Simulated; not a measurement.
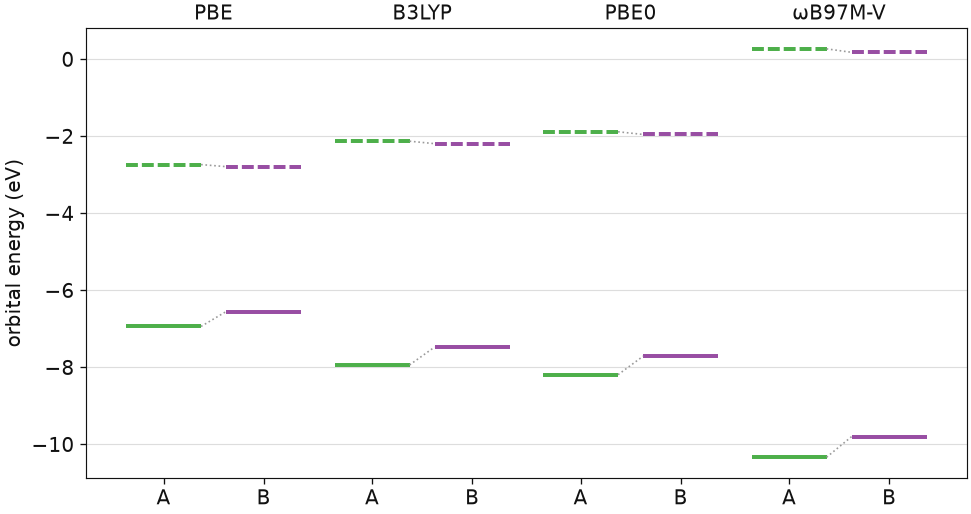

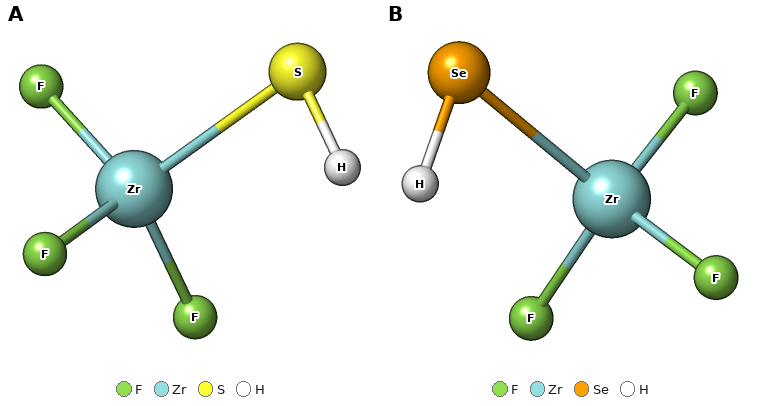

One change: A, ZrHSF₃ (SMILES [F][Zr]([F])([F])[SH]), becomes B, ZrHSeF₃ (SMILES [F][Zr]([F])([F])[SeH]). SH on Zr is replaced by SeH. HOMO (solid) and LUMO (dashed) computed in def2-TZVPP at PBE0-D4/def2-TZVP geometries, both minima by their frequencies, gas phase. Empty levels above zero depend strongly on the basis.

Question: What does the change do to HOMO and LUMO?

Answer: PBE: the HOMO rises by 0.38 eV, the LUMO falls by 0.05 eV, and the separation goes from 4.20 to 3.76 eV. B3LYP: the HOMO rises by 0.46 eV, the LUMO falls by 0.06 eV, and the separation goes from 5.81 to 5.28 eV. PBE0: the HOMO rises by 0.48 eV, the LUMO falls by 0.07 eV, and the separation goes from 6.31 to 5.76 eV. ωB97M-V: the HOMO rises by 0.54 eV, the LUMO falls by 0.09 eV, and the separation goes from 10.60 to 9.98 eV.

Question: Do the functionals agree on the effect?

Answer: They agree on the direction for both levels; the HOMO shift lies between 0.38 and 0.54 eV and the LUMO shift between −0.09 and −0.05 eV, while the separations themselves differ by up to 6.4 eV between functionals.

Known limits of this run: core potentials past krypton.
